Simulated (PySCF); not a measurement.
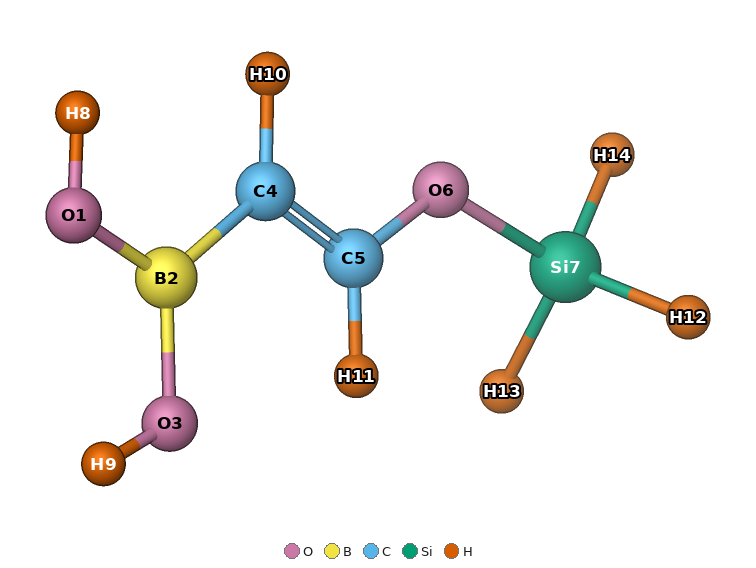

The geometry was computed by an optimisation with PBE0-D3(BJ)/def2-SVP. No frequency run is at hand to confirm it as a minimum. Properties computed with B3LYP/pcJ-1 indirect spin-spin coupling, non-relativistic, gas phase (PySCF 2.14.0). Isotopes: 11B, 13C, 1H, 17O, 29Si.

Give the spin–spin coupling constants of these pairs, with the number of bonds between them: O1/B2, B2/O3, Si7/H14, Si7/H12, B2/C5, B2/H9.

| pair | bonds apart | J (Hz) |
| --- | --- | --- |
| O1, B2 | 1 | −9.2 |
| B2, O3 | 1 | −8.6 |
| Si7, H14 | 1 | −257.8 |
| Si7, H12 | 1 | −237.1 |
| B2, C5 | 2 | 4.2 |
| B2, H9 | 2 | −5.1 |

The B3LYP/pcJ-1 indirect spin-spin coupling run behind this (14 atoms in its input) needed 63 s of wall time on one thread of Arm Neoverse V2, with a peak memory of 1.1 GiB. The host was shared, so the time is rough.
